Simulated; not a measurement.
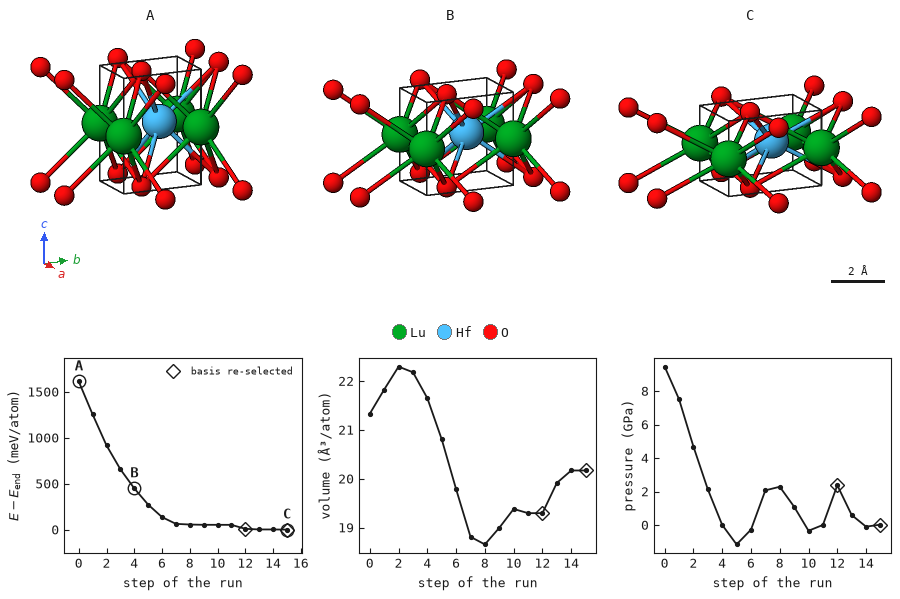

Frames of a relaxation of crystalline LuHfO (a generated structure, set up in P-6m2) (coarse preliminary run), marked on the history of the run. A ball-and-stick model of the cell of the calculation, seen slightly off an axis.

Level of theory: DFT PBE, scalar-relativistic, plane waves, PAW. (plane-wave cutoff 420 eV; k-point mesh 6 × 6 × 4; occupations gaussian; smearing width 0.1 eV; no spin polarisation; cell and atoms relaxed; force threshold 0.04 eV/Å; at most 70 steps)

> What happens along the run?

The atoms keep their places relative to the cell (all moves are under 0.005 Å). Cell: a = b 4.062 → 4.887 Å (+20.3 %), c 4.478 → 2.926 Å (−34.7 %). Volume −5.5 %. Among the contacts that change: Lu–Lu 4.478 → 2.926 Å, Hf–Hf 4.478 → 2.926 Å, Hf–Lu 2.345 → 2.821 Å, Hf–O 3.243 → 3.178 Å. The space group stays P-6m2 (No. 187). After 13 accepted moves (15 points after the start) the energy has fallen by 1612 meV per atom. All forces vanish by symmetry, so only the cell relaxes. Pressure: 9.46 GPa at the start and 0.02 GPa at the end. The SCF was repeated twice at an unchanged geometry on a basis and grid sized afresh for the cell, which shifted the energy by 43.2 meV per atom at most. Energy changes below include the shifts from bases selected anew. From step 0 to 4: volume +1.5 %, energy −1164 meV per atom. From step 4 to 15: volume −6.8 %, energy −449 meV per atom.

Timing: the PBE cell relaxation behind this (3 atoms in its input) needed 2.2 min on one thread of Intel Xeon at 2.7 GHz, with a peak memory of 0.43 GiB. Launch command: `dft run input.yaml --threads 1 --pin off --max-ram 2560MiB --backend cpu --events-out ev --progress --plain --runs-dir out`. The host was shared, and the program was a development build.
